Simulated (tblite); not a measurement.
**Molecular dynamics, with input and output: C$_{4}$H$_{7}$Cl**

The run: molecular dynamics of C$_{4}$H$_{7}$Cl (4-chloro-1-butene), SMILES C=CCCCl. Method and program: GFN2-xTB Langevin dynamics, gas phase (tblite 0.8.0).

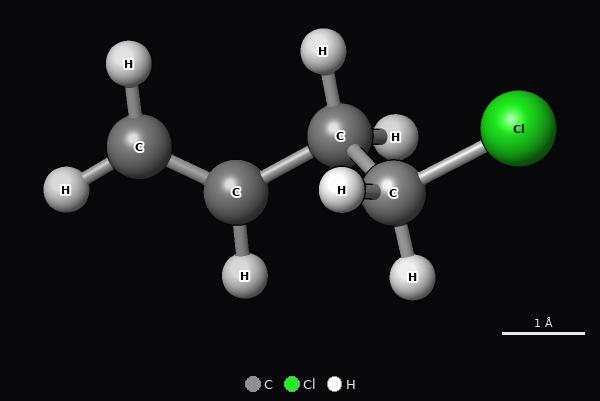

Figure 1. The structure as given in the input (ball-and-stick view, seen at a tilt).

### Input file
```
{"job": {"kind": "md", "xc": "GFN2-xTB", "basis": "xTB", "temperature": 400, "steps": 2000, "every": 50}, "charge": 0, "multiplicity": 1}
C     -1.985227     0.348220    -0.021173
C     -0.896715    -0.295664    -0.396048
C      0.470793     0.315085    -0.433298
C      1.396270    -0.409647     0.535886
Cl     3.040092     0.284269     0.479139
H     -2.952723    -0.123249    -0.008873
H     -1.954167     1.381552     0.283106
H     -0.949313    -1.333548    -0.698040
H      0.880545     0.234659    -1.443638
H      0.416059     1.371505    -0.166974
H      1.490419    -1.465235     0.281222
H      1.045165    -0.308631     1.562664
```

The first line tells a small driver script what to run in tblite; the rest is the geometry in Å.

Launch command:
```bash
OMP_NUM_THREADS=1 python <driver script> task.json out
```

### Output
```
t/fs     T/K      E/eV
    0.0   348.7   -453.00534
   25.0   192.9   -452.64934
   50.0   341.7   -452.48961
   75.0   405.7   -452.77428
  100.0   330.6   -452.72225
  125.0   267.6   -452.50280
  150.0   411.3   -452.61313
  175.0   287.2   -452.36033
  200.0   552.0   -452.69830
  225.0   369.9   -452.37109
  250.0   438.8   -452.60566
  275.0   302.3   -452.48821
  300.0   322.4   -452.42369
  325.0   287.5   -452.29317
  350.0   485.6   -452.56055
  375.0   281.2   -452.45271
  400.0   390.0   -452.63299
  425.0   401.0   -452.53042
  450.0   533.9   -452.60301
  475.0   532.3   -452.48503
  500.0   487.1   -452.40277
  525.0   559.2   -452.51731
  550.0   315.9   -452.43833
  575.0   440.6   -452.52738
  600.0   337.2   -452.45179
  625.0   315.9   -452.41865
  650.0   307.9   -452.34269
  675.0   244.0   -452.39014
  700.0   289.6   -452.45543
  725.0   370.0   -452.53002
  750.0   313.3   -452.67030
  775.0   307.6   -452.73487
  800.0   321.7   -452.63765
  825.0   351.8   -452.67532
  850.0   294.8   -452.63654
  875.0   298.7   -452.52019
  900.0   361.3   -452.55059
  925.0   286.9   -452.31542
  950.0   383.3   -452.59531
  975.0   530.5   -452.67574
 1000.0   562.0   -452.40026
```

### Trajectory as extended XYZ (Å, eV, eV/Å), 17 of the 41 frames kept, from step=0 to step=40
```
12
Properties=species:S:1:pos:R:3:forces:R:3 step=0 time_fs=0.0 energy=-453.00534 temperature=348.7
C    -1.9852    0.3482   -0.0212   -0.0006  -0.0004   0.0003
C    -0.8967   -0.2957   -0.3960    0.0027  -0.0009   0.0018
C     0.4708    0.3151   -0.4333   -0.0001   0.0034   0.0002
C     1.3963   -0.4096    0.5359   -0.0080  -0.0014  -0.0025
Cl    3.0401    0.2843    0.4791    0.0051   0.0025  -0.0035
H    -2.9527   -0.1232   -0.0089   -0.0026  -0.0025  -0.0021
H    -1.9542    1.3816    0.2831   -0.0055   0.0022  -0.0011
H    -0.9493   -1.3335   -0.6980    0.0021   0.0003   0.0035
H     0.8805    0.2347   -1.4436   -0.0008  -0.0002   0.0009
H     0.4161    1.3715   -0.1670    0.0076   0.0060  -0.0015
H     1.4904   -1.4652    0.2812    0.0019  -0.0070  -0.0026
H     1.0452   -0.3086    1.5627   -0.0017  -0.0021   0.0065
12
Properties=species:S:1:pos:R:3:forces:R:3 step=2 time_fs=50.0 energy=-452.48961 temperature=341.7
C    -2.1128    0.2634   -0.0495   -0.2415   3.3865   0.4227
C    -0.8886   -0.0996   -0.3004   -0.3952  -1.7016  -0.9003
C     0.3691    0.5848   -0.3600    2.7385   1.4632  -1.1397
C     1.3299   -0.1191    0.5745   -0.0606  -0.8346   1.8260
Cl    3.0580    0.3017    0.5982    0.0975   0.5377  -0.3764
H    -2.9119   -0.3645   -0.2587   -1.1613  -0.8390   0.1282
H    -2.3675    1.3549    0.2099    0.3799  -1.7739  -0.2476
H    -0.7291   -1.1146   -0.6442   -0.2769  -0.4182   0.1076
H     0.8189    0.4678   -1.4123   -0.7157   0.2937   1.0858
H     0.3372    1.6625   -0.1315   -0.1111  -0.3109  -0.0287
H     1.3861   -1.2165    0.3850   -0.4983   0.6549   0.1459
H     0.9950    0.0819    1.6411    0.2445  -0.4577  -1.0234
12
Properties=species:S:1:pos:R:3:forces:R:3 step=5 time_fs=125.0 energy=-452.50280 temperature=267.6
C    -2.3135    0.5103   -0.2059    0.4611   2.2040   1.0235
C    -1.0932    0.0895   -0.4629    0.6616  -1.2847   0.9706
C     0.1851    0.7745   -0.0695    0.9726  -0.5843  -0.6782
C     1.1578   -0.0249    0.8425   -0.5810   0.5919  -1.0540
Cl    2.7297    0.7624    0.7938    0.8075   0.1687  -0.2849
H    -3.0847   -0.0315   -0.6308   -1.5794  -0.7495  -0.2644
H    -2.5903    1.4805    0.3443    0.6575  -1.4909  -1.1035
H    -0.9929   -0.9815   -0.8169    0.1168   1.4708  -0.0633
H     0.7596    0.8745   -1.0375   -0.5701   0.4815   0.7937
H     0.0316    1.7277    0.4604   -0.1474  -0.1965  -0.7123
H     1.2810   -1.0653    0.5808   -0.0644  -0.1928  -0.0941
H     0.8857    0.1408    1.8411   -0.7348  -0.4182   1.4667
12
Properties=species:S:1:pos:R:3:forces:R:3 step=8 time_fs=200.0 energy=-452.69830 temperature=552.0
C    -2.4263    0.6623   -0.3561    3.0158   1.6523   0.3325
C    -1.2362    0.0309   -0.2745   -0.7729   0.6147   0.1596
C     0.0823    0.7287    0.0023   -0.0045  -1.0647  -0.3952
C     1.0202   -0.0200    0.9516   -0.3463  -0.1020  -0.0896
Cl    2.4964    0.9649    1.2362   -0.2184  -0.3010  -0.0723
H    -3.2681    0.2627   -0.7730   -1.7998  -1.3695  -0.4506
H    -2.5418    1.7789   -0.2413    0.5468  -1.2943   0.0883
H    -1.1477   -1.0547   -0.4110   -0.2199   0.5304  -0.0708
H     0.6573    0.7504   -0.9281   -0.2600   0.1947  -0.2985
H    -0.0917    1.7330    0.3016   -0.1355   0.8082   0.4448
H     1.2912   -0.9756    0.4845    0.2338   0.2236   0.1975
H     0.5716   -0.2224    1.9196   -0.0391   0.1077   0.1544
12
Properties=species:S:1:pos:R:3:forces:R:3 step=10 time_fs=250.0 energy=-452.60566 temperature=438.8
C    -2.2822    0.7712   -0.4472    0.3751  -2.7336  -0.1790
C    -1.1879    0.0258   -0.2001   -1.9489   0.9410  -0.1490
C     0.1008    0.6466    0.1537   -0.1069   1.8704  -0.4584
C     0.9849   -0.1281    1.0707    0.2926  -2.1747   0.0440
Cl    2.3312    0.9560    1.4749    0.3446  -0.4158   0.0948
H    -3.2819    0.4046   -0.7204    0.8098  -0.1835   0.2227
H    -2.1954    1.7911   -0.5020    0.1664   2.1335   0.1334
H    -1.2079   -1.0337   -0.2012   -0.1776  -0.7457  -0.0257
H     0.6068    0.9540   -0.7962    0.0690  -0.4865   0.6060
H    -0.1027    1.6179    0.6629   -0.0098  -0.3910  -0.2720
H     1.3145   -1.1375    0.5919    0.0237   1.6808   0.5868
H     0.4978   -0.4389    2.0270    0.1621   0.5050  -0.6037
12
Properties=species:S:1:pos:R:3:forces:R:3 step=12 time_fs=300.0 energy=-452.42369 temperature=322.4
C    -2.3705    0.8372   -0.4283   -2.7712   2.7038  -0.2766
C    -1.3576    0.1100   -0.1356    3.5557  -2.2654   0.7534
C     0.0776    0.6219    0.1583   -1.6574  -0.4066   0.7010
C     0.9265   -0.2449    1.1155   -0.0373   1.3080  -0.8837
Cl    2.2996    0.8159    1.6417    0.1328  -0.3466  -0.2166
H    -3.3722    0.4055   -0.6316    0.8758   0.3773   0.0741
H    -2.3685    2.0046   -0.3960    0.1866  -2.2318  -0.1317
H    -1.2926   -0.9952   -0.1166   -0.8358   0.6141  -0.2056
H     0.4756    0.8885   -0.8005    0.8069  -0.1264  -0.2445
H    -0.0953    1.5002    0.7384    0.0886   1.1573   0.1231
H     1.3242   -1.1514    0.6841    0.0458  -0.1499   0.0583
H     0.3893   -0.3517    2.0372   -0.3906  -0.6338   0.2487
12
Properties=species:S:1:pos:R:3:forces:R:3 step=15 time_fs=375.0 energy=-452.45271 temperature=281.2
C    -2.5104    0.7803   -0.4325   -1.1683  -1.0523   1.3041
C    -1.5607    0.1812    0.2524    2.7700  -1.2076  -0.0096
C    -0.0095    0.5818    0.2247   -3.1358   0.5631   0.8180
C     0.6604   -0.0957    1.3782    0.0582   2.1783   1.3450
Cl    2.2293    0.7413    1.5872    0.4198   0.0761   0.2738
H    -3.5026    0.2732   -0.3259    0.7351   0.9965  -0.5442
H    -2.4125    1.7683   -0.8289   -0.0857  -0.0473  -0.3408
H    -1.6591   -0.8457    0.7459   -0.2475   1.5510  -0.7684
H     0.4192    0.2190   -0.6755    0.2668  -0.0893  -0.9207
H     0.0724    1.6933    0.2867   -0.0229  -0.8185  -0.0773
H     0.9293   -1.0730    1.1841    0.2011  -2.0855  -0.3264
H     0.1358    0.0098    2.3581    0.2092  -0.0647  -0.7537
12
Properties=species:S:1:pos:R:3:forces:R:3 step=18 time_fs=450.0 energy=-452.60301 temperature=533.9
C    -2.4335    0.5803   -0.0598    1.2341   1.0808  -0.6384
C    -1.4273   -0.1448    0.3566    1.2169  -2.4291   0.5122
C     0.0593    0.0887    0.3187    0.0070   1.7164  -0.1532
C     0.6071    0.3677    1.7805   -0.0633  -1.6452  -1.5973
Cl    2.3045    0.9665    1.6653   -0.6116  -0.2508   0.2138
H    -3.4007    0.2338    0.1265   -1.1980  -0.1108  -0.1611
H    -2.2465    1.5188   -0.6043   -0.3799  -0.4136   0.6061
H    -1.5754   -1.1896    0.7069   -0.5204   0.8182   0.2411
H     0.6268   -0.7684   -0.0745   -0.3891   0.3265   0.0164
H     0.1761    0.9704   -0.3759    0.4920  -0.6294   0.8283
H     0.5728   -0.6473    2.2685    0.3447   1.0949  -0.0670
H     0.0006    1.0672    2.3166   -0.1324   0.4422   0.1989
12
Properties=species:S:1:pos:R:3:forces:R:3 step=20 time_fs=500.0 energy=-452.40277 temperature=487.1
C    -2.2321    0.3140    0.4002    1.6750   0.1798   0.5506
C    -1.1893   -0.5350    0.5280   -0.4374   3.7345  -1.1098
C     0.1831    0.1004    0.3233   -0.3920  -1.8623  -1.4147
C     0.7011    0.3185    1.6974   -0.8005   1.5371   0.0209
Cl    2.2874    1.0346    1.6872    0.7671   0.2817   0.1538
H    -3.2106   -0.0450    0.6542   -0.2715   0.4200  -0.2263
H    -1.9951    1.4283    0.2168   -0.8886  -2.0506   0.0348
H    -1.2598   -1.4972    0.8911   -0.1450  -1.6888   0.2777
H     0.8287   -0.4694   -0.3626    0.1018  -0.7228   0.7120
H     0.0914    0.9762   -0.2755   -0.3672   1.2569   0.1419
H     0.6886   -0.5503    2.2971    0.2531  -1.0582   0.5358
H    -0.0257    1.0345    2.1267    0.5054  -0.0273   0.3233
12
Properties=species:S:1:pos:R:3:forces:R:3 step=22 time_fs=550.0 energy=-452.43833 temperature=315.9
C    -2.3270   -0.0998    0.6821   -0.8000  -3.6935  -0.4518
C    -1.1734   -0.7317    0.5156    0.3460  -0.4361  -0.9320
C     0.2283   -0.1264    0.3539   -0.6831   0.0060  -0.1467
C     0.8836    0.2509    1.7012    0.1298  -1.6516   0.4827
Cl    2.3103    1.2230    1.4871    0.9876   0.4166  -0.4123
H    -3.3055   -0.6926    0.6691    1.5229   0.7474   0.0385
H    -2.4760    0.8938    0.7747   -0.0430   2.7728   0.5218
H    -1.1815   -1.7934    0.2040   -0.1429   0.5299   0.7350
H     0.8010   -0.8157   -0.2969    0.1241   0.1606   0.8575
H     0.1229    0.7685   -0.2767    0.0415   0.1744   0.4431
H     1.2257   -0.6418    2.3672   -0.7863   1.1091  -1.2578
H     0.2617    0.9031    2.2938   -0.6966  -0.1356   0.1221
12
Properties=species:S:1:pos:R:3:forces:R:3 step=25 time_fs=625.0 energy=-452.41865 temperature=315.9
C    -2.3818   -0.2792    0.6072   -0.8566  -2.7637   0.8562
C    -1.1383   -0.7143    0.6265    0.6709   0.0264  -0.5839
C     0.0865    0.0977    0.2237   -1.8011  -0.2105   2.7740
C     0.6272    0.5391    1.6057    1.9394   1.4297  -1.9171
Cl    2.3485    1.2159    1.1236   -0.9974   0.0518   0.5962
H    -3.1830   -1.0079    0.9177    0.8275   0.7877  -0.1879
H    -2.7980    0.6178    0.2912    0.0567   1.3890  -0.4991
H    -0.8542   -1.7093    0.9671   -0.4466   0.1765  -0.0080
H     0.7532   -0.4631   -0.3813    0.6415  -0.3319  -0.2001
H    -0.2619    0.9863   -0.2227   -0.1083   0.9595  -0.9900
H     0.9499   -0.1692    2.3080   -0.1202  -1.3000   0.6360
H     0.0666    1.3411    2.1026    0.1942  -0.2145  -0.4763
12
Properties=species:S:1:pos:R:3:forces:R:3 step=28 time_fs=700.0 energy=-452.45543 temperature=289.6
C    -2.4593   -0.1677    0.3329    0.2925  -0.6510   0.5323
C    -1.2666   -0.6067    0.6681    1.7333   1.2246  -1.1793
C     0.1230   -0.0923    0.1970   -1.1984   0.4188   0.3209
C     0.8083    0.6681    1.3540   -1.5613  -2.2116   1.4286
Cl    2.3820    1.2219    1.0684    1.3918   0.9543  -0.7872
H    -3.3674   -0.5577    0.7353   -0.1654  -0.4656   0.3260
H    -2.6470    0.5830   -0.3665    0.1698   1.1230  -0.8720
H    -1.0280   -1.3884    1.2922   -0.5161  -1.6518   1.6088
H     0.7624   -0.9062   -0.1063   -0.0118  -0.3402  -0.2378
H    -0.0892    0.5714   -0.6335    0.4706   0.2789  -0.2192
H     0.9687    0.0179    2.2837   -0.6492   0.2229  -1.1148
H     0.0849    1.3981    1.6555    0.0441   1.0976   0.1936
12
Properties=species:S:1:pos:R:3:forces:R:3 step=30 time_fs=750.0 energy=-452.67030 temperature=313.3
C    -2.2541   -0.0180   -0.0073    1.0944  -0.6668   0.8527
C    -1.1281   -0.5252    0.5305   -1.3785   1.0536  -0.0265
C     0.1798    0.1171    0.2514    0.0207  -1.5594  -1.3193
C     0.8079    0.7843    1.4244   -1.0082   1.9039  -0.8451
Cl    2.4798    1.1030    1.0525    0.8630   0.0750   0.2397
H    -3.1812   -0.5225    0.1969   -0.2269   0.2621  -0.1530
H    -2.2436    0.8985   -0.6077   -0.0541  -0.7604   0.1886
H    -1.0848   -1.3250    1.2736   -0.3705   0.1003  -0.5314
H     0.8267   -0.6918   -0.0918    0.3488  -0.2586   0.0267
H     0.0568    0.7402   -0.6315    0.1548   0.5554   0.1922
H     0.6497    0.2745    2.3373    0.2597  -0.6617   0.8604
H     0.2971    1.7632    1.4675    0.2968  -0.0434   0.5149
12
Properties=species:S:1:pos:R:3:forces:R:3 step=32 time_fs=800.0 energy=-452.63765 temperature=321.7
C    -2.2673    0.2839   -0.1184   -1.4185  -0.0794  -1.5835
C    -1.2808   -0.3647    0.4411    0.6687  -1.8652   1.2518
C     0.2053   -0.1356    0.2470    0.1826   0.7077  -1.2767
C     0.8264    0.5926    1.4480    0.5768  -0.6086   0.1240
Cl    2.5656    1.1238    1.1396   -0.8027  -0.4763   0.0275
H    -3.3368   -0.0397   -0.0117    1.2607   0.4911   0.1701
H    -2.1064    0.9637   -0.9648   -0.0340   0.0651   0.7404
H    -1.5566   -1.2149    1.1149    0.4311   0.8598  -0.2782
H     0.7961   -1.0403   -0.0954   -0.8463   0.7267   0.8497
H     0.2544    0.5645   -0.6210    0.2005  -0.2699   0.4006
H     0.8629   -0.0784    2.3483   -0.0946   0.8145  -0.7085
H     0.3212    1.5476    1.6062   -0.1244  -0.3653   0.2828
12
Properties=species:S:1:pos:R:3:forces:R:3 step=35 time_fs=875.0 energy=-452.52019 temperature=298.7
C    -2.1778    0.3354   -0.0030   -2.6566   1.9726  -1.0907
C    -1.2313   -0.3795    0.4953    0.5057  -1.4386   0.9605
C     0.2385   -0.1662    0.2259   -1.1493  -0.8093  -1.1427
C     0.8973    0.1140    1.5108   -1.4372   1.2868   2.1120
Cl    2.3876    0.9265    1.4672    1.8286   0.8470  -0.4556
H    -3.2681    0.1258    0.1343    1.1975   0.1675   0.0860
H    -1.9961    1.2528   -0.5579    0.0233  -0.3300  -0.2208
H    -1.6318   -1.1535    1.1626    1.0730  -0.2312  -0.2480
H     0.6338   -1.0943   -0.2036    0.0895   0.0491  -0.0347
H     0.3272    0.6029   -0.5499    0.1406   0.1300   0.4035
H     1.0442   -0.7578    2.0945    0.1552  -1.2385   0.4136
H     0.2525    0.7691    2.1793    0.2298  -0.4055  -0.7829
12
Properties=species:S:1:pos:R:3:forces:R:3 step=38 time_fs=950.0 energy=-452.59531 temperature=383.3
C    -2.2346    0.0497    0.3667    0.6178   0.0819  -0.2003
C    -1.0593   -0.5754    0.3701   -2.5767  -0.6976   0.1105
C     0.2499    0.0188    0.4173    1.2139   0.7378   0.6933
C     1.0068   -0.1250    1.7593    0.9835  -0.4206  -1.5861
Cl    2.4489    0.9525    1.6632   -0.3275   0.0548   0.3282
H    -3.2302   -0.4192    0.3443    0.9301   0.3759  -0.0619
H    -2.1122    1.1136    0.3079   -0.7999   0.4345   0.2722
H    -1.0928   -1.6252    0.2683    0.1795  -1.2242   0.2581
H     0.8420   -0.4530   -0.3307    0.7403  -0.3672  -0.7082
H     0.2008    1.0668    0.1744   -0.0830   0.6154   0.0263
H     1.4528   -1.0988    1.8991    0.0207  -0.5675  -0.3031
H     0.4244    0.0233    2.6131   -0.8985   0.9768   1.1709
12
Properties=species:S:1:pos:R:3:forces:R:3 step=40 time_fs=1000.0 energy=-452.40026 temperature=562.0
C    -2.2811   -0.3592    0.7346   -0.8200   0.4836   1.6377
C    -1.0883   -0.7496    0.3964    2.2124  -0.2313  -1.2985
C     0.1404    0.2199    0.2455   -0.7747  -0.6887   0.8605
C     1.0201   -0.1209    1.4690   -0.0035   0.5110   0.7783
Cl    2.5161    0.8329    1.6838    0.2069   0.5263  -0.4058
H    -3.0904   -1.0507    0.8143   -0.3124  -0.3314  -0.1154
H    -2.4653    0.5552    1.2951    0.0426   0.1903  -0.8109
H    -0.9358   -1.8243    0.1120    0.0808   1.2326  -0.0302
H     0.7217   -0.0464   -0.6993   -0.8446   0.6808   1.1948
H    -0.2236    1.2856    0.3009    0.4809  -1.1232  -0.3667
H     1.4067   -1.0908    1.2871    0.1840  -1.1904   0.0859
H     0.6245   -0.0662    2.5305   -0.4525  -0.0595  -1.5297
```

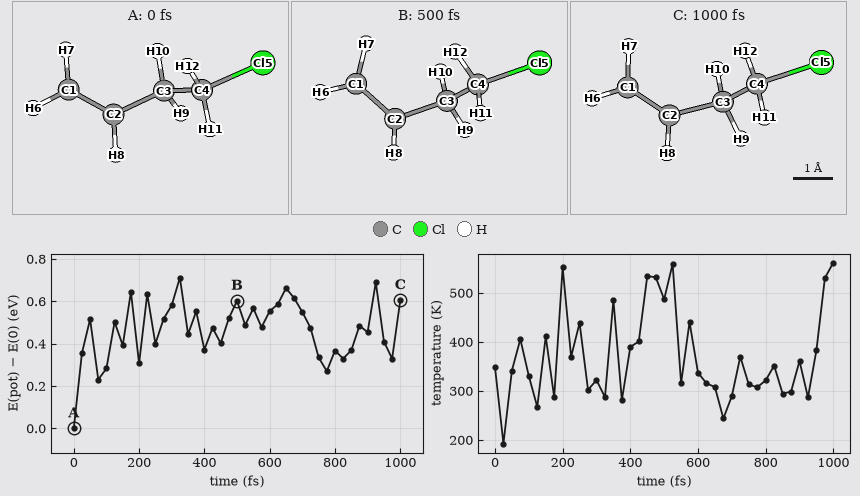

Figure 2. Frames of the molecular dynamics (ball-and-stick, seen at a tilt) above the curves, on which the letters mark them. The trajectory kept here has 41 frames over 1000 fs. The temperature starts at 349 K, ranges from 193 to 562 K and averages 366 K over the second half. The potential energy ends 0.605 eV above its first value. After an unweighted best fit of the last frame on the first, the root-mean-square displacement is 0.20 Å, and H7 has moved furthest (0.40 Å).

### Key numbers

```tsv
quantity	value
outcome	finished
mean temperature over the second half	366 K
trajectory	41 frames kept, 1000 fs
hardware	1 CPU thread, shared host
wall time	15 s
peak memory	0.18 GiB
```

Hardware used: one thread of AMD EPYC. The machine was shared with other jobs.
